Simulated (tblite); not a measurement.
## C₆H₄OS₃: geometry relaxation

- system: C₆H₄OS₃, SMILES Oc1csc2sc(S)cc12
- method: GFN2-xTB geometry optimisation, gas phase (tblite 0.8.0)

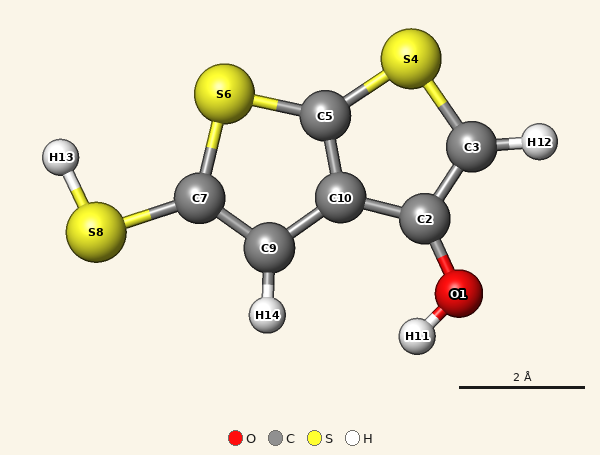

*The input geometry (ball-and-stick view, seen on its broad side; atoms are numbered from 1 in the order of the input).*

Results in brief

- outcome: converged
- total energy: −780.0066 eV
- hardware: 1 CPU thread, shared host
- peak memory: 1.1 GiB

Input file
```
{"job": {"xc": "GFN2-xTB", "basis": "xTB", "kind": "relax"}, "charge": 0, "multiplicity": 1}
O     -2.184700    -0.534100    -1.514700
C     -1.608200    -0.441300    -0.318800
C     -2.283300    -0.734500     0.858800
S     -1.289300    -0.531800     2.255000
C      0.001800    -0.094500     1.304900
S      1.577300     0.343900     1.621700
C      1.890800     0.559400    -0.071200
S      3.467400     1.062200    -0.656900
C      0.779000     0.283600    -0.847200
C     -0.291100    -0.084200    -0.007900
H     -1.568100    -0.298900    -2.219400
H     -3.326600    -1.042500     0.965100
H      4.068500     1.151900     0.538600
H      0.765900     0.360200    -1.930100
```

The first line tells a small driver script what to run in tblite; the rest is the geometry in Å.

Command:
```bash
OMP_NUM_THREADS=1 python <driver script> task.json out
```

Output
```
step      E/eV     max force
  0    -779.71641    2.907
  1    -779.92866    1.130
  2    -779.97842    0.379
  3    -779.98878    0.241
  4    -779.99530    0.216
  5    -779.99973    0.206
  6    -780.00253    0.165
  7    -780.00385    0.097
  8    -780.00457    0.083
  9    -780.00508    0.087
 10    -780.00555    0.067
 11    -780.00592    0.060
 12    -780.00615    0.037
 13    -780.00615    0.037
 14    -780.00622    0.026
 15    -780.00631    0.021
 16    -780.00634    0.023
 17    -780.00642    0.023
 18    -780.00647    0.020
 19    -780.00651    0.019
 20    -780.00655    0.018
 21    -780.00658    0.015
 22    -780.00660    0.010
 23    -780.00662    0.010
 24    -780.00663    0.008
 25    -780.00664    0.007
 26    -780.00664    0.005
 27    -780.00664    0.005
 28    -780.00665    0.004
 29    -780.00665    0.004
```

Trajectory as extended XYZ (Å, eV, eV/Å), 8 of the 12 frames kept, from step=0 to step=29
```
14
Properties=species:S:1:pos:R:3:forces:R:3 step=0 energy=-779.71641
O    -2.1847   -0.5341   -1.5147   -0.3340  -0.0200  -0.8330
C    -1.6082   -0.4413   -0.3188   -1.3510  -0.6310   2.0250
C    -2.2833   -0.7345    0.8588   -0.4190   0.0150  -0.9230
S    -1.2893   -0.5318    2.2550   -1.5060  -0.5560   1.3820
C     0.0018   -0.0945    1.3049    0.1220   0.0010   0.6670
S     1.5773    0.3439    1.6217    1.8730   0.4910   0.8650
C     1.8908    0.5594   -0.0712   -0.6160  -0.1410  -0.9600
S     3.4674    1.0622   -0.6569    0.0980   0.0200   0.0940
C     0.7790    0.2836   -0.8472    1.4760   0.4600   0.2760
C    -0.2911   -0.0842   -0.0079    0.0180   0.2100  -2.8990
H    -1.5681   -0.2989   -2.2194    0.0610   0.0100   0.0850
H    -3.3266   -1.0425    0.9651    0.7340   0.2110  -0.0460
H     4.0685    1.1519    0.5386   -0.1780  -0.0410  -0.1530
H     0.7659    0.3602   -1.9301    0.0230  -0.0300   0.4210
14
Properties=species:S:1:pos:R:3:forces:R:3 step=5 energy=-779.99973
O    -2.2128   -0.5394   -1.5323    0.0220  -0.0020   0.1230
C    -1.6470   -0.4608   -0.2990    0.0330   0.0080   0.0080
C    -2.3058   -0.7358    0.8584   -0.1570  -0.0350  -0.0750
S    -1.3389   -0.5508    2.2859    0.0790   0.0170  -0.0540
C    -0.0003   -0.0933    1.3051    0.0170   0.0110  -0.0020
S     1.6328    0.3597    1.6365   -0.1040  -0.0260  -0.0010
C     1.9109    0.5641   -0.0830   -0.0690  -0.0140  -0.0990
S     3.4843    1.0677   -0.6676    0.0730   0.0230  -0.0480
C     0.8171    0.2982   -0.8471   -0.0260  -0.0060   0.0000
C    -0.2937   -0.0825   -0.0498    0.0440   0.0100  -0.0350
H    -1.5610   -0.2982   -2.2024   -0.0290  -0.0160   0.0790
H    -3.3257   -1.0424    0.9632   -0.0280  -0.0060  -0.0060
H     4.0544    1.1482    0.5331   -0.0150  -0.0040  -0.0140
H     0.7851    0.3649   -1.9232    0.1600   0.0390   0.1240
14
Properties=species:S:1:pos:R:3:forces:R:3 step=7 energy=-780.00385
O    -2.2174   -0.5407   -1.5281    0.0410   0.0020   0.0800
C    -1.6485   -0.4627   -0.2978    0.0090   0.0170   0.0230
C    -2.3140   -0.7367    0.8555    0.0020  -0.0110   0.0370
S    -1.3386   -0.5517    2.2822   -0.0180  -0.0070  -0.0190
C    -0.0004   -0.0925    1.3048   -0.0110   0.0010  -0.0820
S     1.6306    0.3596    1.6346   -0.0020   0.0030   0.0050
C     1.9150    0.5651   -0.0867   -0.0450  -0.0070  -0.0100
S     3.4925    1.0704   -0.6739   -0.0630  -0.0220   0.0230
C     0.8187    0.2993   -0.8453   -0.0060  -0.0110  -0.0030
C    -0.2936   -0.0829   -0.0506    0.0030   0.0030  -0.0330
H    -1.5619   -0.2993   -2.1929   -0.0210  -0.0080   0.0000
H    -3.3336   -1.0446    0.9628    0.0030   0.0060  -0.0180
H     4.0506    1.1472    0.5316    0.0170   0.0060  -0.0140
H     0.7999    0.3689   -1.9185    0.0920   0.0290   0.0090
14
Properties=species:S:1:pos:R:3:forces:R:3 step=13 energy=-780.00615
O    -2.2195   -0.5423   -1.5208   -0.0290  -0.0040  -0.0200
C    -1.6498   -0.4616   -0.2934   -0.0010  -0.0060  -0.0230
C    -2.3153   -0.7383    0.8593    0.0020   0.0040  -0.0190
S    -1.3377   -0.5526    2.2813    0.0200   0.0040   0.0140
C    -0.0021   -0.0927    1.2990    0.0020  -0.0020   0.0170
S     1.6277    0.3597    1.6351   -0.0210  -0.0070   0.0300
C     1.9114    0.5645   -0.0835   -0.0040  -0.0020   0.0010
S     3.4853    1.0677   -0.6736    0.0180   0.0050  -0.0070
C     0.8201    0.2989   -0.8480   -0.0040   0.0030   0.0000
C    -0.2945   -0.0827   -0.0558    0.0000   0.0020   0.0040
H    -1.5663   -0.3014   -2.1879   -0.0150  -0.0050  -0.0030
H    -3.3364   -1.0443    0.9592    0.0160   0.0050   0.0070
H     4.0521    1.1479    0.5277    0.0070   0.0030  -0.0080
H     0.8242    0.3766   -1.9207    0.0090   0.0010   0.0090
14
Properties=species:S:1:pos:R:3:forces:R:3 step=15 energy=-780.00631
O    -2.2210   -0.5425   -1.5218   -0.0060  -0.0010   0.0010
C    -1.6499   -0.4619   -0.2946    0.0000  -0.0010  -0.0040
C    -2.3148   -0.7380    0.8585    0.0070   0.0010   0.0090
S    -1.3369   -0.5524    2.2818   -0.0100  -0.0030  -0.0090
C    -0.0021   -0.0928    1.2995   -0.0050  -0.0010  -0.0090
S     1.6267    0.3594    1.6366    0.0030   0.0020  -0.0010
C     1.9114    0.5644   -0.0832    0.0080   0.0020   0.0150
S     3.4861    1.0679   -0.6740   -0.0070  -0.0030   0.0010
C     0.8199    0.2991   -0.8477    0.0070   0.0040   0.0100
C    -0.2946   -0.0826   -0.0556   -0.0050  -0.0010  -0.0080
H    -1.5673   -0.3017   -2.1882   -0.0170  -0.0050  -0.0120
H    -3.3355   -1.0441    0.9596    0.0100   0.0030   0.0050
H     4.0525    1.1481    0.5273    0.0090   0.0030  -0.0040
H     0.8248    0.3766   -1.9203    0.0060   0.0010   0.0050
14
Properties=species:S:1:pos:R:3:forces:R:3 step=21 energy=-780.00658
O    -2.2253   -0.5432   -1.5217   -0.0080  -0.0020   0.0000
C    -1.6497   -0.4620   -0.2965   -0.0020   0.0010  -0.0030
C    -2.3134   -0.7377    0.8575   -0.0070  -0.0020   0.0030
S    -1.3372   -0.5529    2.2804    0.0040   0.0000   0.0050
C    -0.0030   -0.0931    1.2981    0.0040   0.0000   0.0100
S     1.6251    0.3591    1.6393    0.0010   0.0000   0.0080
C     1.9125    0.5648   -0.0788    0.0000   0.0010  -0.0050
S     3.4855    1.0672   -0.6735    0.0110   0.0030  -0.0020
C     0.8223    0.3002   -0.8452   -0.0040  -0.0030  -0.0060
C    -0.2944   -0.0825   -0.0573   -0.0010   0.0000   0.0070
H    -1.5765   -0.3046   -2.1938   -0.0040  -0.0020   0.0020
H    -3.3336   -1.0433    0.9619   -0.0060  -0.0020  -0.0090
H     4.0576    1.1497    0.5247    0.0050   0.0010   0.0020
H     0.8294    0.3777   -1.9174    0.0090   0.0040  -0.0110
14
Properties=species:S:1:pos:R:3:forces:R:3 step=23 energy=-780.00662
O    -2.2260   -0.5435   -1.5213   -0.0070  -0.0020   0.0000
C    -1.6498   -0.4617   -0.2964   -0.0050  -0.0030  -0.0010
C    -2.3139   -0.7379    0.8574    0.0010   0.0010   0.0060
S    -1.3370   -0.5529    2.2804   -0.0060  -0.0020   0.0020
C    -0.0028   -0.0931    1.2984   -0.0020  -0.0010   0.0000
S     1.6251    0.3591    1.6399    0.0050   0.0020  -0.0030
C     1.9126    0.5650   -0.0786    0.0040   0.0000  -0.0010
S     3.4859    1.0672   -0.6734    0.0050   0.0020  -0.0010
C     0.8226    0.3001   -0.8454    0.0000   0.0000   0.0010
C    -0.2942   -0.0824   -0.0571   -0.0040   0.0000   0.0000
H    -1.5784   -0.3052   -2.1946   -0.0010  -0.0010   0.0050
H    -3.3344   -1.0435    0.9615    0.0040   0.0010  -0.0090
H     4.0587    1.1501    0.5245    0.0020   0.0000   0.0020
H     0.8308    0.3782   -1.9177    0.0030   0.0010  -0.0030
14
Properties=species:S:1:pos:R:3:forces:R:3 step=29 energy=-780.00665
O    -2.2277   -0.5439   -1.5205   -0.0010   0.0000   0.0000
C    -1.6501   -0.4619   -0.2963    0.0000   0.0010   0.0000
C    -2.3139   -0.7378    0.8577    0.0000   0.0000   0.0000
S    -1.3373   -0.5531    2.2806    0.0020   0.0010  -0.0010
C    -0.0030   -0.0931    1.2982    0.0010   0.0000   0.0000
S     1.6252    0.3592    1.6397    0.0000  -0.0010   0.0030
C     1.9132    0.5650   -0.0787   -0.0010   0.0000   0.0010
S     3.4868    1.0675   -0.6731    0.0000   0.0000   0.0000
C     0.8230    0.3003   -0.8453    0.0000   0.0000  -0.0010
C    -0.2943   -0.0823   -0.0574    0.0000   0.0000   0.0000
H    -1.5804   -0.3060   -2.1941   -0.0010  -0.0010   0.0000
H    -3.3345   -1.0434    0.9598    0.0000   0.0000  -0.0010
H     4.0600    1.1504    0.5247   -0.0010   0.0000   0.0010
H     0.8323    0.3788   -1.9176   -0.0020   0.0000  -0.0030
```

The GFN2-xTB geometry optimisation behind this (14 atoms in its input) took 0.32 s of wall time on one thread of AMD EPYC 7B13. The machine was shared with other jobs.
